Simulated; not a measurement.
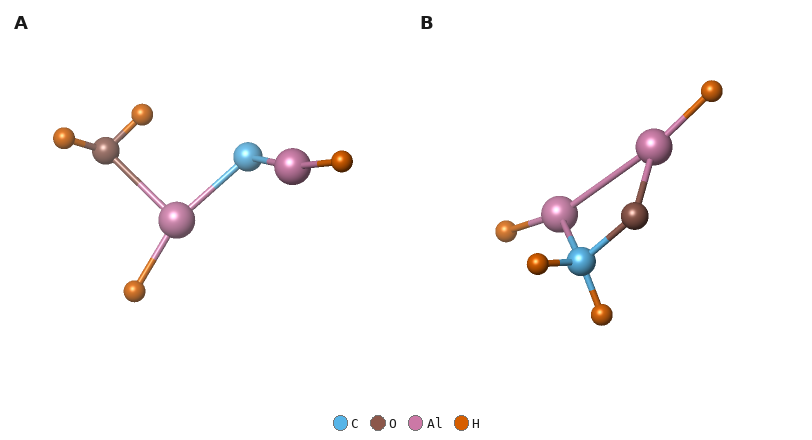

2 stationary structures of one formula. Geometries: PBE0-D4/def2-TZVP. Electronic energies: r2SCAN-D4/def2-TZVPP, without zero-point energy. No frequency run is at hand to confirm each as a minimum. Each is one conformer, not always the lowest.

### Which structure is the most stable?

B is lowest (Cs); A lies 216.7 kJ/mol above it (C1).

Run times: two timed runs behind this (r2SCAN-D4/def2-TZVPP; inputs of 8 atoms) took 5.5 s of wall time each, on 2 threads of Arm Neoverse V2. The hosts were shared, and the program was a development build.
